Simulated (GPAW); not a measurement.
# Property calculation of CAgFO

CAgFO (Ag(CO)F), SMILES [O+]#[C-]->[Ag][F], computed with PBE/real-space grid, scalar-relativistic datasets (GPAW 26.7.0).

The geometry comes from this level: GFN2-xTB.

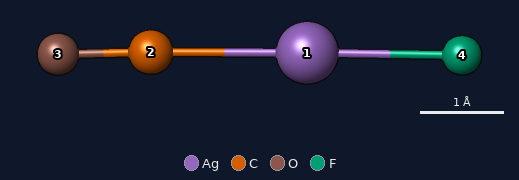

*The structure as given in the input (ball-and-stick view, seen on its broad side; atoms are numbered from 1 in the order of the input). Sticks mark near contacts.*

Bond lengths as drawn: Ag–C 1.91 Å, Ag–F 1.89 Å and C–O 1.13 Å.

**Summary**

| quantity | value |
| --- | --- |
| outcome | converged |
| energy relative to the program's reference atoms | −24.3011 eV |
| largest force | 8.885 eV/Å |
| HOMO | −7.11 eV |
| LUMO | −3.38 eV |
| dipole moment | 4.47 D |
| hardware | 1 thread of Intel Xeon @ 2.60GHz (Ice Lake), 24 GiB of memory available, shared host |
| wall time | 13 s |
| peak memory | 0.32 GiB |

**Notes**

On so coarse a grid the energy depends on the position of the molecule, which gives spurious forces.

**The input (calc.py)**
```python
import numpy as np
from ase import Atoms
from ase.units import Debye
from gpaw import GPAW

mol = Atoms('AgCOF',
    positions=[[ -0.011610,   0.015490,  -0.765310],
               [  0.000250,   0.005610,   1.144470],
               [  0.024530,  -0.024370,   2.275410],
               [ -0.013160,   0.003270,  -2.654570]])
mol.center(vacuum=4.5)

gpaw_calc = GPAW(mode='fd',
                 h=0.25,
                 xc='PBE',
                 occupations={'name': 'fermi-dirac', 'width': 0.01},
                 maxiter=100,
                 symmetry='off',
                 txt='gs.txt')
mol.calc = gpaw_calc

energy = mol.get_potential_energy()
print(f'Energy                  {energy:.5f} eV')
forces = mol.get_forces()
print('Forces (eV/Ang)')
for symbol, f in zip(mol.symbols, forces):
    print(f'{symbol:2} {f[0]:9.4f} {f[1]:9.4f} {f[2]:9.4f}')
dipole = mol.get_dipole_moment() / Debye
print(f'Dipole = {np.linalg.norm(dipole):.3f} D')
homo, lumo = gpaw_calc.get_homo_lumo()
print(f'HOMO                    {homo:.3f} eV')
print(f'LUMO: {lumo:.3f} eV')
print(f'Gap = {lumo - homo:.3f} eV')
```

Command:
```bash
python3 calc.py
```

**Output**
```
Energy                  -24.30113 eV
Forces (eV/Ang)
Ag    0.0471   -0.0577    0.7981
C     0.1841   -0.3147   -1.6448
O     0.1643   -0.1698    0.1556
F     5.5090   -2.2572   -6.5954
Dipole = 4.472 D
HOMO                    -7.114 eV
LUMO: -3.380 eV
Gap = 3.734 eV
```

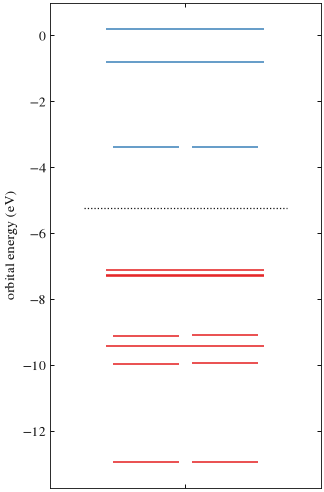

*Orbital energies near the frontier; the dotted line parts filled from empty levels, and levels within 0.02 eV of each other stand side by side.*

Highest filled −7.11 eV, lowest empty −3.38 eV, 3.73 eV apart.
